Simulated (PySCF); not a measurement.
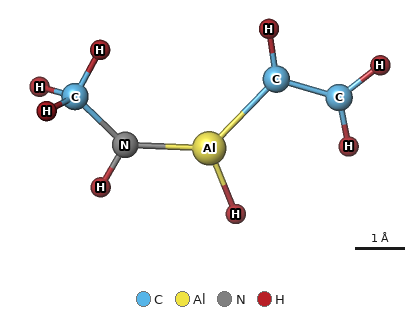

Fig. 1: The input geometry (ball-and-stick view, seen at a tilt). Sticks mark near contacts. Bond lengths as drawn: Al–C 2.00 Å, Al–H 1.52 Å, Al–N 1.73 Å, C–C 1.36 Å, C–H 1.08 to 1.11 Å, C–N 1.48 Å and H–N 1.02 Å.

Geometry relaxation, with input and output: C3H8AlN

System: C3H8AlN, SMILES C=[CH][AlH][NH]C.
Method: PBE0-D3(BJ)/def2-SVP geometry optimisation, gas phase (PySCF 2.14.0).

**Input**
```
{"job": {"xc": "PBE0", "basis": "def2-SVP", "d3": "d3bj", "grid": 1, "shake": 0.01, "kind": "geom"}, "charge": 0, "multiplicity": 1}
C      2.918290     0.230290     0.412190
C      1.603220     0.221500     0.747730
Al     0.330130    -0.109430    -0.753170
N     -1.399010    -0.216690    -0.738460
C     -2.504990    -0.120490     0.242200
H      3.191310     0.105800    -0.626110
H      3.718600     0.426220     1.104870
H      1.376300     0.392180     1.795830
H      0.977200    -0.292540    -2.119670
H     -1.839180    -0.407780    -1.642980
H     -3.198630     0.701600     0.022660
H     -2.058600     0.083710     1.236580
H     -3.108820    -1.031250     0.307990
```

The first line tells a small driver script what to run in PySCF; the rest is the geometry in Å.

Launch command:
```bash
OMP_NUM_THREADS=1 python <driver script> task.json out
```

**Output**
```
step   0  E = -415.77809161  max force = 0.053106
step   1  E = -415.78297585  max force = 0.028227
step   2  E = -415.78542825  max force = 0.005253
step   3  E = -415.78556237  max force = 0.006175
step   4  E = -415.78579050  max force = 0.001355
step   5  E = -415.78580995  max force = 0.000421
step   6  E = -415.78581877  max force = 0.000208
optimisation converged
```

**Trajectory as extended XYZ (Å, eV, eV/Å), 7 frames, from step=0 to step=6**
```
13
Properties=species:S:1:pos:R:3:forces:R:3 step=0 energy=-11313.89815
C     2.9183    0.2303    0.4122   -1.6666   0.1527  -0.0570
C     1.6032    0.2215    0.7477    0.3754  -0.1824  -0.8179
Al    0.3301   -0.1094   -0.7532    1.2539   0.3022   1.3408
N    -1.3990   -0.2167   -0.7385   -2.7308  -0.1779   0.2856
C    -2.5050   -0.1205    0.2422    1.5486   0.3057  -0.0182
H     3.1913    0.1058   -0.6261    0.3925  -0.1674  -0.5433
H     3.7186    0.4262    1.1049    0.5349   0.0505   0.5363
H     1.3763    0.3922    1.7958   -0.1949   0.0380   0.4260
H     0.9772   -0.2925   -2.1197    0.4113  -0.1326  -0.9435
H    -1.8392   -0.4078   -1.6430    0.4262   0.0493   0.0320
H    -3.1986    0.7016    0.0227   -0.0392   0.2248  -0.1182
H    -2.0586    0.0837    1.2366   -0.3072  -0.1172  -0.1401
H    -3.1088   -1.0312    0.3080   -0.0041  -0.3457   0.0175
13
Properties=species:S:1:pos:R:3:forces:R:3 step=1 energy=-11314.03106
C     2.8473    0.2323    0.4404   -0.7677   0.1981  -0.0729
C     1.5248    0.2108    0.7081    0.0811  -0.1400  -0.5074
Al    0.3293   -0.1231   -0.8365    0.6861   0.2004   0.9368
N    -1.4198   -0.2273   -0.7951   -1.4515  -0.0989   0.2219
C    -2.4128   -0.1089    0.2737    0.8552   0.1859  -0.1913
H     3.1997    0.1111   -0.5834    0.2448  -0.1244  -0.2408
H     3.6110    0.4337    1.1892    0.2231  -0.0227   0.2508
H     1.2415    0.3769    1.7501   -0.1461   0.0019   0.1825
H     1.0036   -0.3064   -2.2140    0.2626  -0.0864  -0.6012
H    -1.9015   -0.4167   -1.6747    0.2381   0.0342   0.0234
H    -3.1127    0.7267    0.1106   -0.0265   0.1029  -0.0375
H    -1.8833    0.0910    1.2224   -0.2074  -0.0792  -0.0120
H    -3.0212   -1.0168    0.3989    0.0082  -0.1718   0.0476
13
Properties=species:S:1:pos:R:3:forces:R:3 step=2 energy=-11314.09779
C     2.7520    0.2437    0.4707    0.0675   0.0846   0.2558
C     1.4177    0.2016    0.6288    0.0807  -0.0663  -0.2540
Al    0.3245   -0.1360   -0.9481    0.1902   0.0468   0.1385
N    -1.4405   -0.2354   -0.8478   -0.1588  -0.0304   0.0316
C    -2.2881   -0.0929    0.3169    0.0611   0.0164  -0.2701
H     3.2656    0.1066   -0.4904   -0.1569  -0.0246  -0.0656
H     3.4245    0.4315    1.3171    0.0787  -0.0057   0.0249
H     1.0508    0.3575    1.6523   -0.0482   0.0021  -0.0221
H     1.0225   -0.3234   -2.3575    0.0002  -0.0177  -0.0714
H    -1.9695   -0.4224   -1.6964   -0.0258   0.0262   0.0975
H    -2.9909    0.7544    0.2213   -0.0427   0.0114   0.0481
H    -1.6753    0.0974    1.2115   -0.0127  -0.0241   0.0096
H    -2.8875   -0.9995    0.5114   -0.0334  -0.0186   0.0772
13
Properties=species:S:1:pos:R:3:forces:R:3 step=3 energy=-11314.10144
C     2.7590    0.2550    0.5009    0.0317  -0.0837  -0.2589
C     1.4217    0.1983    0.6052    0.0517   0.0600   0.3175
Al    0.3331   -0.1385   -0.9639   -0.0134  -0.0095  -0.1140
N    -1.4409   -0.2359   -0.8470    0.1543  -0.0076  -0.0335
C    -2.2794   -0.0910    0.3168   -0.0709  -0.0096  -0.0440
H     3.2368    0.1071   -0.4784    0.1545   0.0428   0.1016
H     3.4371    0.4337    1.3493   -0.0891  -0.0030  -0.0850
H     1.0247    0.3509    1.6191   -0.1054  -0.0051  -0.0148
H     1.0202   -0.3319   -2.3909   -0.0687   0.0025   0.0698
H    -1.9785   -0.4202   -1.6883   -0.0386   0.0032  -0.0110
H    -2.9848    0.7573    0.2323   -0.0110  -0.0151   0.0192
H    -1.6646    0.0956    1.2098    0.0208   0.0064   0.0314
H    -2.8786   -0.9973    0.5249   -0.0158   0.0184   0.0217
13
Properties=species:S:1:pos:R:3:forces:R:3 step=4 energy=-11314.10765
C     2.7739    0.2524    0.4877   -0.0124  -0.0014  -0.0084
C     1.4367    0.1971    0.6118    0.0697   0.0139   0.0468
Al    0.3338   -0.1386   -0.9529    0.0084   0.0031  -0.0178
N    -1.4396   -0.2355   -0.8391   -0.0065  -0.0115   0.0024
C    -2.2984   -0.0926    0.3121    0.0317   0.0080   0.0069
H     3.2759    0.1158   -0.4799   -0.0137  -0.0019   0.0069
H     3.4453    0.4362    1.3375   -0.0107   0.0018  -0.0092
H     1.0430    0.3502    1.6269   -0.0339  -0.0090  -0.0152
H     1.0091   -0.3340   -2.3798   -0.0365  -0.0036   0.0114
H    -1.9731   -0.4187   -1.6836    0.0038   0.0007  -0.0347
H    -3.0046    0.7542    0.2204    0.0017  -0.0031  -0.0051
H    -1.6956    0.0947    1.2142   -0.0028   0.0035   0.0189
H    -2.9008   -0.9979    0.5145    0.0011  -0.0005  -0.0030
13
Properties=species:S:1:pos:R:3:forces:R:3 step=5 energy=-11314.10818
C     2.7657    0.2534    0.4915   -0.0093   0.0096   0.0111
C     1.4290    0.1953    0.6129    0.0217  -0.0029  -0.0119
Al    0.3342   -0.1409   -0.9593    0.0128   0.0048   0.0145
N    -1.4383   -0.2376   -0.8452   -0.0007  -0.0091   0.0025
C    -2.2862   -0.0915    0.3137   -0.0032   0.0016  -0.0110
H     3.2688    0.1180   -0.4752   -0.0034  -0.0025  -0.0026
H     3.4348    0.4401    1.3418    0.0056  -0.0001   0.0059
H     1.0256    0.3458    1.6245   -0.0082  -0.0027  -0.0074
H     1.0044   -0.3372   -2.3861   -0.0112  -0.0040  -0.0068
H    -1.9747   -0.4192   -1.6890   -0.0014   0.0069   0.0117
H    -2.9915    0.7563    0.2263   -0.0018   0.0005   0.0001
H    -1.6768    0.0957    1.2121   -0.0004  -0.0005  -0.0071
H    -2.8892   -0.9952    0.5217   -0.0006  -0.0016   0.0009
13
Properties=species:S:1:pos:R:3:forces:R:3 step=6 energy=-11314.10842
C     2.7682    0.2563    0.4952    0.0023   0.0026   0.0000
C     1.4312    0.1934    0.6080   -0.0005  -0.0012  -0.0040
Al    0.3346   -0.1432   -0.9629    0.0085   0.0020   0.0071
N    -1.4379   -0.2389   -0.8444    0.0057  -0.0055  -0.0018
C    -2.2852   -0.0912    0.3142   -0.0107   0.0002   0.0064
H     3.2774    0.1226   -0.4686   -0.0008   0.0001  -0.0024
H     3.4316    0.4439    1.3498    0.0020   0.0007   0.0038
H     1.0212    0.3416    1.6173   -0.0052  -0.0004   0.0010
H     0.9955   -0.3412   -2.3936   -0.0045  -0.0030  -0.0066
H    -1.9759   -0.4188   -1.6874    0.0022   0.0038   0.0041
H    -2.9902    0.7569    0.2265    0.0000  -0.0001  -0.0004
H    -1.6758    0.0961    1.2125    0.0004   0.0006  -0.0063
H    -2.8889   -0.9943    0.5233    0.0006   0.0003  -0.0009
```

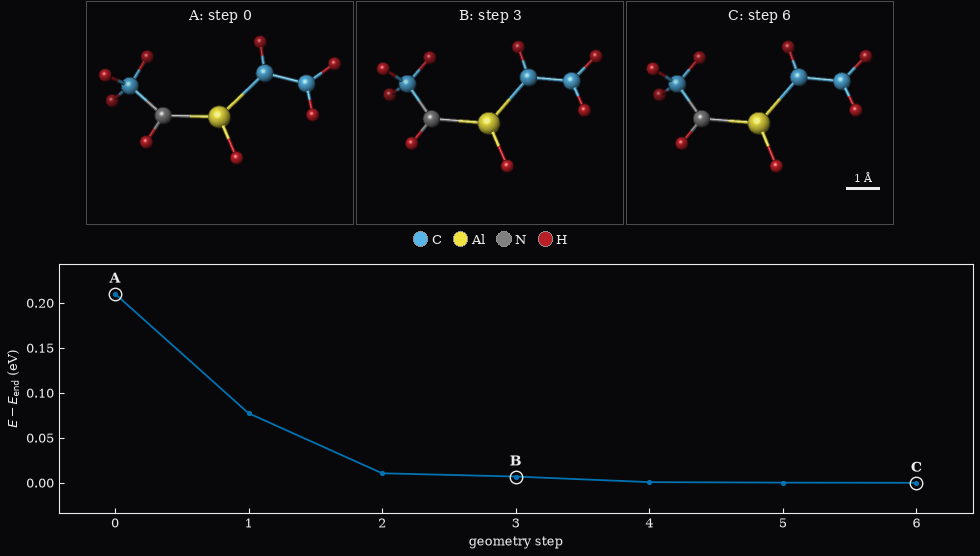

Fig. 2: Frames of the relaxation (ball-and-stick view, seen at a tilt) above the curves, on which the letters mark them (steps are counted from 0).

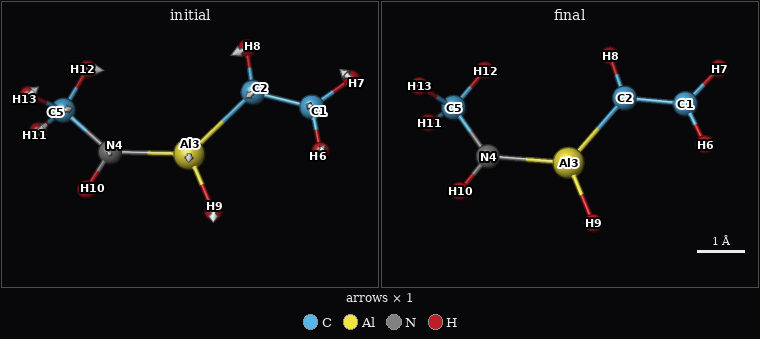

Fig. 3: Before (left) and after (right) the relaxation, at one scale (ball-and-stick view, seen at a tilt). The white arrows give the displacements, at true length. The atom that moves furthest after the best rigid fit is H8 (0.40 Å). By element the largest moves are H 0.40 Å, C 0.23 Å, Al 0.21 Å, N 0.11 Å. Distances before and after: Al3–H9 1.523 → 1.588 Å, C2–Al3 1.996 → 1.945 Å, Al3–N4 1.733 → 1.779 Å, N4–C5 1.481 → 1.443 Å. Among the angles that change: Al3–N4–C5 138.3° → 129.3°, C2–Al3–N4 129.8° → 121.1°, C5–N4–H10 106.0° → 111.9°. Over 6 geometry steps the energy falls by 0.210 eV. Largest force component: 2.7 eV/Å at the start, 0.011 eV/Å at the end. (Atoms are counted from 1 in the order of the input.)

**Results in brief**

| quantity | value |
| --- | --- |
| outcome | converged |
| total energy | −415.785819 hartree |
| dipole moment | 1.03 D |
| point group | Cs |
| hardware | 1 CPU thread, shared host |
| wall time | 33 s |
| peak memory | 0.47 GiB |

Hardware: one thread of Arm Neoverse V1. The machine was shared with other jobs.
